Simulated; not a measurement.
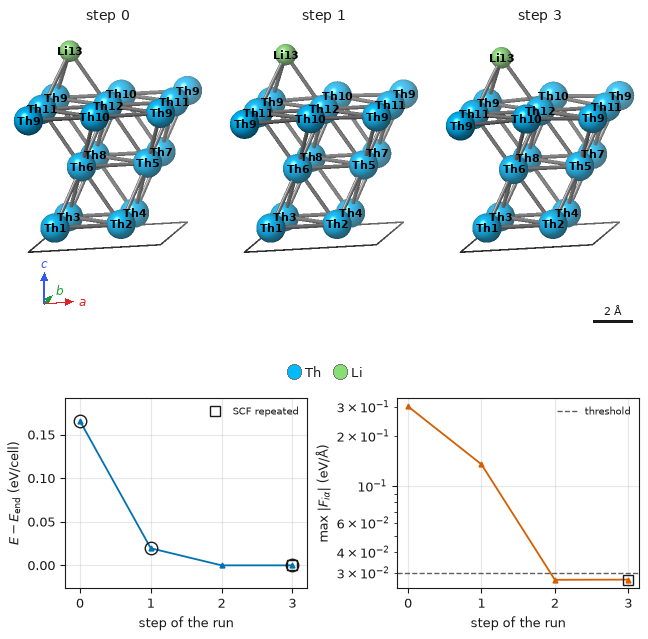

Frames of a constrained relaxation of a slab of composition LiTh$_{12}$, marked on the history of the run. Style: ball-and-stick. Shown: the cell of the calculation, outlined in the plane, without the vacuum, slightly off an axis.

It is Li on Th(111), set down by a guess. The run was meant to prepare an end point of a later path (adatom hop) calculation, from a guessed geometry; whether the relaxed structure still is that end point isn't judged here. 4 atoms are held fixed.

The calculation used DFT PBE, scalar-relativistic, plane waves, PAW. (plane-wave cutoff 420 eV; k-point mesh 4 × 4 × 1; occupations gaussian; smearing width 0.15 eV; no spin polarisation; atoms relaxed in a fixed cell; force threshold 0.03 eV/Å; at most 60 steps)

**Describe the path.**

The energy falls by 0.166 eV per cell of the calculation in 2 accepted moves (3 points after the start). Largest force component left free by the constraints: 0.3 eV/Å at the start, 0.027 eV/Å at the end. 1 step only repeated the SCF at the same geometry. The largest move is that of Li13, 0.35 Å along the normal (−c). By element the largest moves are Li 0.35 Å, Th 0.28 Å. The cell stays as it was. Near-neighbour distances that change, for instance: Th1–Th5 3.592 → 3.460 Å, Th1–Th6 3.592 → 3.475 Å, Th2–Th6 3.592 → 3.476 Å, Th6–Th11 3.592 → 3.489 Å. From step 0 to 1: Th12 moves most (0.20 Å), energy −0.146 eV per cell of the calculation. From step 1 to 3: Li13 moves most (0.17 Å), energy −19.6 meV per cell of the calculation.

| step | E − E(0), meV/atom | largest force component, eV/Å | note |
| --- | --- | --- | --- |
| 0 | 0.00 | 0.3015 |  |
| 1 | -11.25 | 0.1350 |  |
| 2 | -12.76 | 0.0272 |  |
| 3 | -12.76 | 0.0273 | same geometry, SCF repeated |

Limits of the set-up: the periodic images lie only 7.2 Å apart, so the values are limited by the cell's size.

Cost: the PBE relaxation behind this (13 atoms in its input) took 46 s of wall time on 4 threads of Intel Xeon 6975P-C (Granite Rapids), with a peak memory of 2.2 GiB. Launch command: `dft run input.yaml --threads 4 --pin off --max-ram 10240MiB --backend cpu --events-out ev --progress --plain --runs-dir out`. The host was shared, so the time is rough. The program was a development build.
